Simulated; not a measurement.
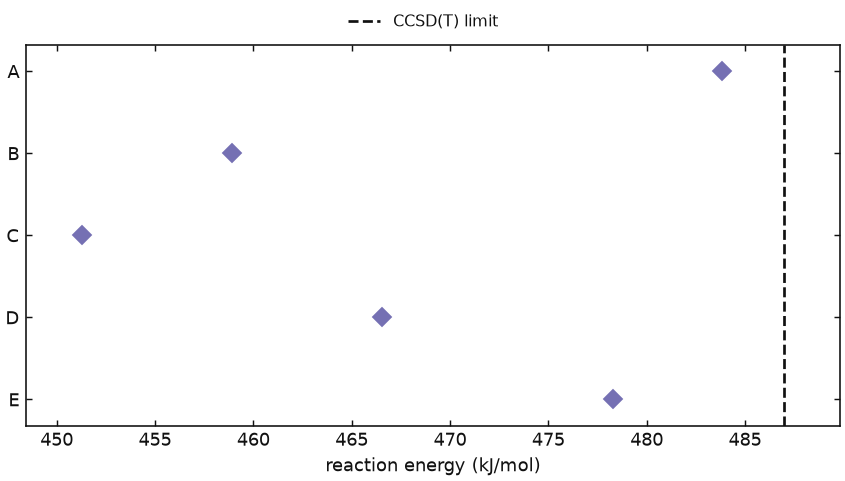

Electronic reaction energy of CH₆O₂Si (C[SiH](O)O) → CH₂ ([CH2]) [triplet] + SiH₄O₂ (O[SiH2]O) (SMILES in brackets) at several levels (functionals in def2-TZVPP unless a basis is named), isolated molecules at PBE0-D4 triple-zeta geometries, minima by their frequencies, no zero-point or thermal terms. The line is frozen-core CCSD(T) at the basis limit (MP2 extrapolated from triple and quadruple zeta, plus CCSD(T) less MP2 in a smaller set). PBE-QIDH holds a correlation term that converges slowly with the basis, so part of the distance to the limit is basis error. No dispersion term is added to PBE-QIDH and CAM-B3LYP. The distance of CCSD(T)/def2-SVP and CCSD/def2-SVP to the limit includes basis error. The limit lies 12.4 kJ/mol from CCSD(T)/def2-TZVPP, so the line itself is uncertain by a part of that.

The letters stand for CAM-B3LYP, CCSD(T)/def2-SVP, CCSD/def2-SVP, PBE-QIDH and r2SCANh-D4. Which is which?

Answer. A: PBE-QIDH (483.8 kJ/mol); B: CCSD(T)/def2-SVP (458.9 kJ/mol); C: CCSD/def2-SVP (451.3 kJ/mol); D: r2SCANh-D4 (466.5 kJ/mol); E: CAM-B3LYP (478.3 kJ/mol).

Note: other spin states of the triplet species weren't compared here.
